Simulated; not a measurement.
# AlNO4 (built on the sites of a database entry of AlAsO4): from the cell to its phonons

The cell of AlNO4 (built on the sites of a database entry of AlAsO4) is at rest. What are its phonons?

Program: an electronic-structure code. Level of theory: DFT r2SCAN, scalar-relativistic, plane waves, PAW. Results are calculated unless marked as measured.

The structure was built from a prototype and need not be the compound's stable phase.

### Step 1. The structure

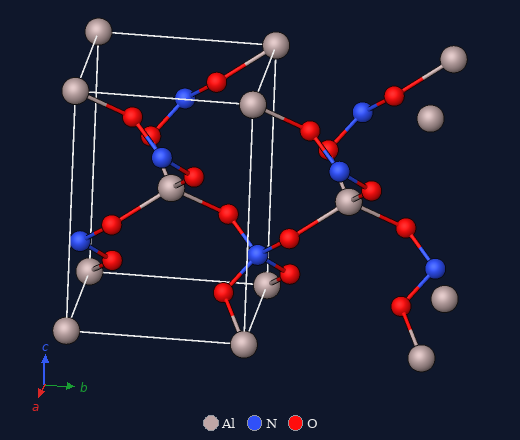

The starting structure, seen slightly off an axis (aluminium light grey, nitrogen blue, oxygen red). 1×2×1 cells are drawn. This picture shows the conventional cell, with its axes. Bonds to atoms that aren't drawn are left out. Some periodic images of atoms are drawn too.

### Step 2. Modes at Γ

The cell comes from relaxations at this level that are not shown. The zone centre is the only wavevector solved here; it holds the modes that light can see, as far as symmetry allows. The response to a homogeneous field gives the Born charges and the dielectric tensor.

input.yaml reads:

```yaml
crystal:
  lattice:
    - [-2.2528086437, 2.2528086437, 3.2044848456]
    - [2.2528086437, -2.2528086437, 3.2044848456]
    - [2.2528086437, 2.2528086437, -3.2044848456]
  atoms:
    - { symbol: Al, position: [0.0, 0.0, 0.0] }
    - { symbol: "N", position: [0.25, 0.75, 0.5] }
    - { symbol: O, position: [0.2930208734, 0.4383922331, 0.468934886] }
    - { symbol: O, position: [0.5616077669, 0.0305426528, -0.1453713597] }
    - { symbol: O, position: [0.9694573472, 0.8240859874, 0.531065114] }
    - { symbol: O, position: [0.1759140126, 0.7069791266, 1.1453713597] }
kpoints:
  mp_grid: { grid: [8, 8, 8] }
hamiltonian:
  xc: r2scan
scf:
  occupations: { method: fixed }
output:
  eigenvalues: true
phonons:
  method: dfpt
  dielectric: true
  rigid_motions: translations
```

The run is started by

```console
dft run input.yaml --threads 8 --pin off --max-ram 14336MiB --backend cpu --events-out ev --progress --plain --runs-dir out
```

Numbers of over 12 decimals in the logs are rounded to 6 here.

The program printed:

```text
Engine: dft, x86_64-unknown-linux-gnu
Pseudopotentials: kind: paw
Pseudopotential: Al, paw, valence charge 3, recommended cutoff 500 eV (meta_gga), Al.paw
Pseudopotential: N, paw, valence charge 5, recommended cutoff 500 eV (meta_gga), N.paw
Pseudopotential: O, paw, valence charge 6, recommended cutoff 500 eV (meta_gga), O.paw
Functional definition: r2SCAN
  parameter k0 = 0.174
  parameter k1 = 0.065
  parameter a1 = 4.9479
  exchange = r2scan_x(k0 = k0, k1 = k1, a1 = a1)
  correlation = r2scan_c
Crystal: 6 atoms, lattice volume = 65.053 Å³
Basis set: ecut = 500 eV, 1647 PW (Γ), exchange–correlation on 216×216×216 points (216 copies of the dense FFT grid, shifted against one another)
Bands: 22, of which v1, the nominal top of the filled ones, is band 16 counted from 1 (15 counted from 0)
Symmetry: 4 space group operations
k-points: 260 of 512 (irreducible under 1 space group operation, time reversal used)
Non-local potential: Al, projectors of the file, l = 0: 2, l = 1: 2, l = 2: 1
Non-local potential: N, projectors of the file, l = 0: 2, l = 1: 2, l = 2: 1
Non-local potential: O, projectors of the file, l = 0: 2, l = 1: 2, l = 2: 1
PAW form: soft (Blöchl's): semilocal exchange-correlation on the pseudo side does not see the compensation charge
PAW frozen core: Al, regenerated for the run's functional (the file was generated under x = pbe(κ = 0.804, μ = 0.219515), c = pbe(β = 0.066725))
PAW frozen core: N, regenerated for the run's functional (the file was generated under x = pbe(κ = 0.804, μ = 0.219515), c = pbe(β = 0.066725))
PAW frozen core: O, regenerated for the run's functional (the file was generated under x = pbe(κ = 0.804, μ = 0.219515), c = pbe(β = 0.066725))
PAW one-centre angular grid: Al, 302 points (default); XC on 160 Gauss nodes
PAW one-centre angular grid: N, 302 points (default); XC on 160 Gauss nodes
PAW one-centre angular grid: O, 302 points (default); XC on 160 Gauss nodes
Initial density: superposition of atomic densities (neutral atoms: chi_scale 0, normalization atom), corrected by the library's trained network
Initial wavefunctions: pseudopotential atomic-orbital guess
Functional: x = r2scan, c = r2scan; τ floored in thin density (d = 2e-4 eV/Å³)
SCF iter   1: F=—  HF=-3195.669809 eV  |F-HF|=—  |Δ(HF+E_count)|=         —  Δρ=1.26e-2  dr2=6.41e-2  dr2_τ=5.24e-1  ethr=1.77e-3  ⟨swp⟩=4.8  Hψ=24958  notcnv=0  defer=1021
preconditioner: auto → none  [insulator: Δε(μ)=6.795 eV  Ē_g=17.825 eV  n_scr=14 (ndim 8)  ℏωp=26.0 eV  f_vac=0.097  ε∞_Penn≈3.1]
SCF iter   2: F=—  HF=-3195.791903 eV  |F-HF|=—  |Δ(HF+E_count)|=   1.22e-1  Δρ=7.54e-3  dr2=1.55e-2  dr2_τ=3.95e-3  ethr=2.00e-4  ⟨swp⟩=2.8  Hψ=12806  notcnv=0  defer=1027
SCF iter   3: F=—  HF=-3195.789798 eV  |F-HF|=—  |Δ(HF+E_count)|=   2.10e-3  Δρ=3.11e-3  dr2=2.89e-3  dr2_τ=5.47e-4  ethr=4.86e-5  ⟨swp⟩=2.0  Hψ=8802  notcnv=0  defer=1038
SCF iter   4: F=—  HF=-3195.789536 eV  |F-HF|=—  |Δ(HF+E_count)|=   2.62e-4  Δρ=8.34e-4  dr2=1.41e-4  dr2_τ=2.87e-5  ethr=9.02e-6  ⟨swp⟩=2.0  Hψ=8876  notcnv=0  defer=1038
SCF iter   5: F=—  HF=-3195.789559 eV  |F-HF|=—  |Δ(HF+E_count)|=   2.31e-5  Δρ=1.74e-4  dr2=5.76e-6  dr2_τ=1.30e-6  ethr=4.41e-7  ⟨swp⟩=2.9  Hψ=10195  notcnv=0  defer=886
SCF iter   6: F=—  HF=-3195.789560 eV  |F-HF|=—  |Δ(HF+E_count)|=   1.43e-6  Δρ=4.59e-5  dr2=3.92e-7  dr2_τ=7.62e-8  ethr=1.80e-8  ⟨swp⟩=2.0  Hψ=7682  notcnv=0  defer=371
SCF iter   7: F=—  HF=-3195.789561 eV  |F-HF|=—  |Δ(HF+E_count)|=   3.77e-7  Δρ=5.10e-6  dr2=3.97e-9  dr2_τ=8.80e-10  ethr=1.23e-9  ⟨swp⟩=2.2  Hψ=8717  notcnv=0  defer=371
SCF iter   8: F=—  HF=-3195.789561 eV  |F-HF|=—  |Δ(HF+E_count)|=   5.59e-9  Δρ=8.46e-7  dr2=1.60e-10  dr2_τ=4.28e-11  ethr=1.24e-11  ⟨swp⟩=2.0  Hψ=9098  notcnv=0  defer=371
SCF iter   9: F=-3195.789561 eV  HF=-3195.789561 eV  |F-HF|=1.36e-12  |Δ(HF+E_count)|=  1.12e-10  Δρ=1.12e-7  dr2=3.73e-12  dr2_τ=5.92e-13  ethr=1.00e-12  ⟨swp⟩=11.3  Hψ=33762  notcnv=0
SCF 1 converged in 9 iterations: F = -3195.789561 eV  dr2 = 3.73e-12
  greatest PAW one-centre occupation: 0.875 electrons in one spin orbital (limit 2), on the O atom at site 3 (counted from 0), in its partial waves of l = 0
NSCF: frozen V_eff on 3 k-points
DFPT response loops at Γ: preconditioner auto → none (the input reference at scf.mixing.eps_inf says where Resta's filter doesn't serve); β = 0.50; Broyden in place of MSR1
SCF converged after 9 iterations
Free energy (F): -3195.789561 eV
Harris-Foulkes:  -3195.789561 eV  (|F-HF|=1.36e-12)
Internal energy: -3195.789561 eV  (E = F + TS)
E sigma→0 (E₀):  -3195.789561 eV
Fermi energy:    2.324153 eV
--- Per-component energies (eV) ---
  E_band       = -191.103914
  E_kinetic    = 863.133094
  E_local      = -2248.173217  (includes V_loc(G=0)·N_el)
  E_nonlocal   = 244.049893
  E_hartree    = 811.409222
  E_xc         = -387.244424
  E_vxc        = -537.010969  (∫ρ·V_xc dr)
  E_paw        = -1241.880924  (= ΣΔE_a)
  E_vpaw       = -170.695536  (= ΣTr[D̂ρ^β])
  E_aug_tail   = 0.004080  (compensation charges beyond the density's cutoff)
  E_vtau       = 34.770340  (kinetic-family band-sum trace: ∫τ·v_τ [+ j·A + Jᵃ·Aᵃ] dr)
  E_ewald      = -1236.869848
  E_core_change = -0.217436  (= ΣΔE_core)
  E_smearing   = -0.000000  (= −TS)
  E_closure    = -0.000000  (closes the sum)
  Σ components = -3195.789561   (vs F -3195.789561, Δ=0.00e0)
--- Band table (eV; the first three rows and the last of 260) ---
  k-point 0: bands = [... 12 lower, 1.1136, 1.4392, 1.7318, 1.7318, 9.0540, 10.6230, 11.7640, 11.7640, ... 2 higher]
  k-point 1: bands = [... 12 lower, 1.1530, 1.3393, 1.7601, 1.8085, 9.4304, 10.7229, 11.4558, 11.6734, ... 2 higher]
  k-point 2: bands = [... 12 lower, 1.0941, 1.3913, 1.8816, 1.9861, 10.0361, 10.8994, 11.0468, 11.6578, ... 2 higher]
  k-point 259: bands = [... 12 lower, 0.2898, 1.8642, 2.3241, 2.3241, 9.7585, 11.2439, 11.2439, 11.6474, ... 2 higher]
--- Phonons (Γ-DFPT): 7 representative perturbations + reference, on 260 of 512 k-points (Σ response iterations 50) ---
  k mesh reduced under 1 symmetry operation, with k and −k counted as one. Each operation leaves every solved perturbation unchanged. A smaller set is not considered because the functional reads the kinetic-energy density
  ASR residual: 8.911e-5 → 0.000e0 eV/Å²; symmetrization residual: 5.956e-6 eV/Å²
  ASR residual per site (eV/Å²): 1.43e-5 6.39e-5 8.91e-5 8.91e-5 8.91e-5 8.91e-5
  Γ frequencies (cm⁻¹): 0.00 0.00 0.00 189.09 189.09 376.97 418.86 489.75 538.83 538.83 631.49 758.55 817.36 817.36 942.82 942.82 959.37 971.65
  ε∞ (high-frequency dielectric tensor):
        2.597117    -0.000000    -0.000000
        0.000000     2.597117     0.000000
       -0.000000    -0.000000     2.592554
  ε⁰ (static dielectric tensor: ions relaxed, cell fixed):
        4.623731    -0.000000     0.000000
        0.000000     4.623731    -0.000000
        0.000000    -0.000000     5.184009
  ε⁰ − ε∞ (ionic part):
        2.026614    -0.000000     0.000000
       -0.000000     2.026614    -0.000000
        0.000000    -0.000000     2.591454
  softest optical mode at Γ: 189.09 cm⁻¹; the repairs (sum rule, projections) moved no ω² at Γ by more than (2.15 cm⁻¹)²
  Born effective charges Z* (e; rows j = field, columns β = displacement):
    site 0:
         2.85008    0.47436    0.00000
        -0.47436    2.85008    0.00000
         0.00000    0.00000    2.89876
    site 1:
         2.38074   -0.35938    0.00000
         0.35938    2.38074    0.00000
         0.00000   -0.00000    2.28928
    site 2:
        -1.62039    0.12931   -0.60064
         0.18680   -0.99502    0.11526
        -0.58364    0.03572   -1.29701
    site 3:
        -0.99502   -0.18680   -0.11526
        -0.12931   -1.62039   -0.60064
        -0.03572   -0.58364   -1.29701
    site 4:
        -1.62039    0.12931    0.60064
         0.18680   -0.99502   -0.11526
         0.58364   -0.03572   -1.29701
    site 5:
        -0.99502   -0.18680    0.11526
        -0.12931   -1.62039    0.60064
         0.03572    0.58364   -1.29701
  Z* charge neutrality: 1.247e-5 e pre-enforcement
  k-mesh period / interband length: 36.1 Å / 1.09 Å = 33.06 at k = (0.0000, 0.0000, 0.0000), direct gap 7.322 eV — 14 or more, which is no proof of convergence
  optical modes at Γ without the LO–TO term, one row a degenerate level:
      ω (cm⁻¹)  modes    IR ((D/Å)²/amu)
        189.09      2             0.9893
        376.97      1             7.9014
        418.86      1             0.0000
        489.75      1             0.0000
        538.83      2            13.2037
        631.49      1             0.0193
        758.55      1             3.9205
        817.36      2             7.2078
        942.82      2            35.2829
        959.37      1             0.0000
        971.65      1            15.6511
  optical modes at Γ + LO–TO along q̂ = [1.0000, 0.0000, 0.0000]:
      ω (cm⁻¹)  modes    IR ((D/Å)²/amu)
        189.09      1             0.4946
        198.75      1             0.1773
[...]
optical modes at Γ + LO–TO along q̂ = [0.0000, 1.0000, 0.0000]:
      ω (cm⁻¹)  modes    IR ((D/Å)²/amu)
[...]
1079.21      1            24.5507
  optical modes at Γ + LO–TO along q̂ = [0.0000, 0.0000, 1.0000]:
      ω (cm⁻¹)  modes    IR ((D/Å)²/amu)
        189.09      2             0.9893
        418.86      1             0.0000
        461.55      1             3.8349
        489.75      1             0.0000
        538.83      2            13.2037
        631.65      1             0.0123
        781.86      1             1.9433
        817.36      2             7.2078
        942.82      2            35.2829
        959.37      1             0.0000
       1088.47      1            21.7019
```

Wall time 3.7 min (8 threads of Intel Xeon Platinum 8259CL at 2.50GHz (Skylake/Cascade Lake), shared host); peak memory 4 GiB; 28 min of CPU time.

In the SCF lines HF is the Harris–Foulkes energy and dr2 the Hartree energy of the density residual, in eV; the loop may stop once dr2 is under the threshold and the program's other checks hold. Hψ counts applications of the Hamiltonian.

This step gave:

* gap on the k-mesh: 6.730 eV
* volume per atom: 10.84 Å³
* sum-rule residual before enforcement: 8.91e-5 eV/Å²
* miss of the charge sum rule: 1.25e-5 e
* point group: -4
* highest optical mode at the zone centre (no LO-TO term): 971.6 cm⁻¹
* lowest optical zone-centre mode: 189.1 cm⁻¹
* mean high-frequency dielectric constant: 2.596
* largest Born charge (third of the trace): 2.866 e
* mean static dielectric constant: 4.810
* top of the zone-centre spectrum with the field: 1088 cm⁻¹

Without the LO-TO term. Patterns of degenerate modes are one choice out of their space. Modes at Γ, with each element's share of the kinetic energy:

| mode | frequency (cm⁻¹) | symmetry | Al % | N % | O % |
| --- | --- | --- | --- | --- | --- |
| 1 | 0.0 | acoustic | 26 | 13 | 61 |
| 2 | 0.0 | acoustic | 26 | 13 | 61 |
| 3 | 0.0 | acoustic | 26 | 13 | 61 |
| 4 | 189.1 | E | 6 | 0 | 94 |
| 5 | 189.1 | E | 6 | 0 | 94 |
| 6 | 377.0 | B | 63 | 1 | 36 |
| 7 | 418.9 | A | 0 | 0 | 100 |
| 8 | 489.8 | A | 0 | 0 | 100 |
| 9 | 538.8 | E | 55 | 3 | 42 |
| 10 | 538.8 | E | 55 | 3 | 42 |
| 11 | 631.5 | B | 0 | 0 | 100 |
| 12 | 758.5 | B | 11 | 4 | 85 |
| 13 | 817.4 | E | 14 | 5 | 81 |
| 14 | 817.4 | E | 14 | 5 | 81 |
| 15 | 942.8 | E | 0 | 78 | 21 |
| 16 | 942.8 | E | 0 | 78 | 21 |
| 17 | 959.4 | A | 0 | 0 | 100 |
| 18 | 971.6 | B | 0 | 82 | 18 |

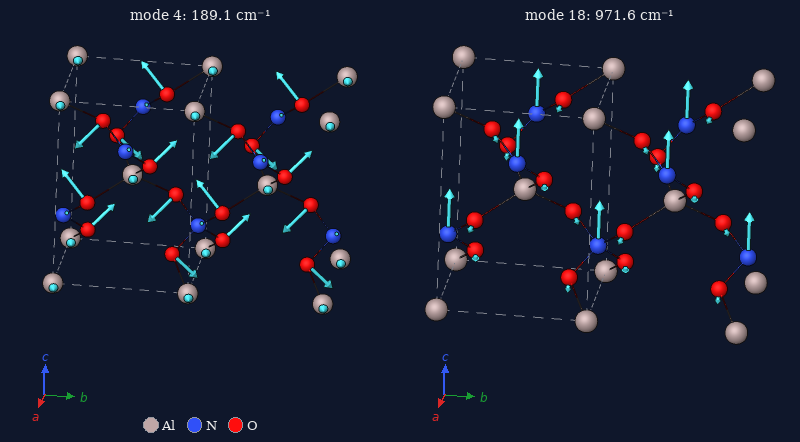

Displacement patterns of modes 4 and 18 at Γ; arrows are exaggerated. Bonds to atoms that aren't drawn are left out. 1×2×1 conventional cells are drawn. Some periodic images of atoms are drawn too.

Optical modes at the zone centre, without and with the macroscopic field of the longitudinal modes; each column is sorted by frequency, so a row need not hold one and the same mode. Modes with and without the field, by row:

| rank among optical modes | no field (cm⁻¹) | q along (1, 0, 0) (cm⁻¹) | q along (0, 0, 1) (cm⁻¹) |
| --- | --- | --- | --- |
| 1 | 189.1 | 189.1 | 189.1 |
| 2 | 189.1 | 198.8 | 189.1 |
| 3 | 377 | 377 | 418.9 |
| 4 | 418.9 | 418.9 | 461.6 |
| 5 | 489.8 | 489.8 | 489.8 |
| 6 | 538.8 | 538.8 | 538.8 |
| 7 | 538.8 | 587.2 | 538.8 |
| 8 | 631.5 | 631.5 | 631.6 |
| 9 | 758.5 | 758.5 | 781.9 |
| 10 | 817.4 | 817.4 | 817.4 |
| 11 | 817.4 | 831.8 | 817.4 |
| 12 | 942.8 | 942.8 | 942.8 |
| 13 | 942.8 | 959.4 | 942.8 |
| 14 | 959.4 | 971.6 | 959.4 |
| 15 | 971.6 | 1079 | 1088 |

Born charge (rows field, columns displacement) (e), principal values of the symmetric part by kind of site:

| atom | atoms with these values | low | middle | high | mean |
| --- | --- | --- | --- | --- | --- |
| Al1 | 1 | 2.85 | 2.85 | 2.90 | 2.87 |
| N2 | 1 | 2.29 | 2.38 | 2.38 | 2.35 |
| O3 | 4 | -2.10 | -0.98 | -0.84 | -1.30 |

In full for Al1:

```
 2.85  0.47  0.00
-0.47  2.85  0.00
 0.00  0.00  2.90
```

High-frequency dielectric tensor:

```
2.60 0.00 0.00
0.00 2.60 0.00
0.00 0.00 2.59
```

Static dielectric tensor (ions relaxed, fixed cell):

```
4.62 0.00 0.00
0.00 4.62 0.00
0.00 0.00 5.18
```

Transverse modes. Lines of the infrared spectrum (strongest = 100):

| position (cm⁻¹) | label | relative intensity |
| --- | --- | --- |
| 189 | E | 2.8 |
| 377 | B | 22 |
| 419 | A | 0.0 |
| 490 | A | 0.0 |
| 539 | E | 37 |
| 632 | B | 0.1 |
| 758 | B | 11 |
| 817 | E | 20 |
| 943 | E | 100 |
| 959 | A | 0.0 |
| 972 | B | 44 |

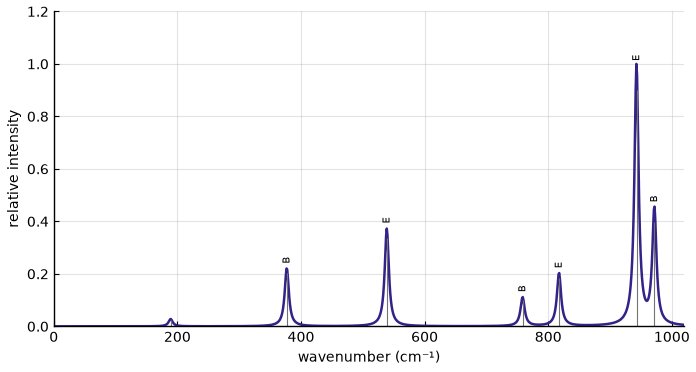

The infrared spectrum, broadened with Lorentzians of width 8 cm⁻¹; bars mark the lines.

Before it was imposed, the acoustic sum rule was missed by 8.9e-5 eV/Å² and the charge sum rule by 1.2e-5 e. Small misses are needed for a sound result but don't prove that mesh and cutoff are converged. The lowest optical mode is real, 189 cm⁻¹.

### Step 3. Isotope substitution, element N, natural mass 14.007 amu

An isotope changes the mass and not the force constants, so no new electronic calculation is needed; the shifts show which modes move this element.

The same force constants with the mass of N changed from 14.007 to 15.000 u (phonopy, no LO-TO term). Both lists are sorted by frequency; levels can cross, so a row need not hold one and the same mode. Modes under 3 cm⁻¹ are left out. Isotope shifts, by row:

| q | rank | natural mass (cm⁻¹) | changed mass (cm⁻¹) |
| --- | --- | --- | --- |
| 0 0 0 | 4 | 189.1 | 189.1 |
| 0 0 0 | 5 | 189.1 | 189.1 |
| 0 0 0 | 6 | 377 | 376.9 |
| 0 0 0 | 7 | 418.9 | 418.9 |
| 0 0 0 | 8 | 489.8 | 489.8 |
| 0 0 0 | 9 | 538.8 | 538.2 |
| 0 0 0 | 10 | 538.8 | 538.2 |
| 0 0 0 | 11 | 631.5 | 631.5 |
| 0 0 0 | 12 | 758.5 | 757.5 |
| 0 0 0 | 13 | 817.4 | 815.6 |
| 0 0 0 | 14 | 817.4 | 815.6 |
| 0 0 0 | 15 | 942.8 | 918.4 |
| 0 0 0 | 16 | 942.8 | 918.4 |
| 0 0 0 | 17 | 959.4 | 945 |
| 0 0 0 | 18 | 971.6 | 959.4 |

A mode of this element alone would shift by -3.37 %. The highest zone-centre frequency without the field goes from 971.6 to 959.4 cm⁻¹ (-1.3 %). The product of the frequency ratios over all optical modes at Γ is 0.915; the product rule, (m/m′)^(3k/2) (M′/M)^(3/2) with k = 1 such atoms and M the mass of the cell, gives 0.915.

### Step 4. Another isotope, element O, natural mass 15.999 amu

The same for O, from 16.00 to 18.00 u.

A mode of this element alone would shift by -5.72 %. The highest zone-centre frequency without the field goes from 971.6 to 962.4 cm⁻¹ (-1.0 %). The product of the frequency ratios over all optical modes at Γ is 0.551; the product rule, (m/m′)^(3k/2) (M′/M)^(3/2) with k = 4 such atoms and M the mass of the cell, gives 0.551.

### Step 5. What came out

- space group (within 0.01 Å): I-4
- volume per atom: 10.8 Å³
- gap on the k-mesh: 6.73 eV
- highest optical mode at the zone centre (no LO-TO term): 972 cm⁻¹
- top of the zone-centre spectrum with the field: 1088 cm⁻¹
- lowest optical zone-centre mode: 189 cm⁻¹
- mean high-frequency dielectric constant: 2.60
- mean static dielectric constant: 4.81
- largest Born charge (third of the trace): 2.87 e
- imaginary modes at Γ (the only wavevector solved): none

**Reading.** The structure is stable against zone-centre distortions, since no mode there is imaginary; other wavevectors were not solved, so zone-boundary instabilities are untested. Without the field, the optical modes at Γ span 189 to 972 cm⁻¹. No dispersion was computed. The highest mode in this list at Γ, 971.6 cm⁻¹, is mostly motion of N (82 % of the kinetic energy). With the macroscopic field of the longitudinal modes the top of the zone-centre spectrum lies at 1088 cm⁻¹, against 972 cm⁻¹ without it. Lattice motion raises the mean dielectric constant from 2.596 to 4.810. The strongest infrared line is at 943 cm⁻¹. The starting cell was built on a prototype and not taken from a measurement, so the phase need not exist. These are harmonic frequencies at zero temperature: anharmonic shifts, linewidths and thermal expansion are left out.

[Logs are printed without paths, hosts, clocks, repeated set-up lines and the standing remarks that a program may print on its own settings, such as how far it seeks lower states.]

[Hosts, paths, dates, database ids (printed as entryN), source tags and the programs' standing remarks are cut or masked in the printed files.]
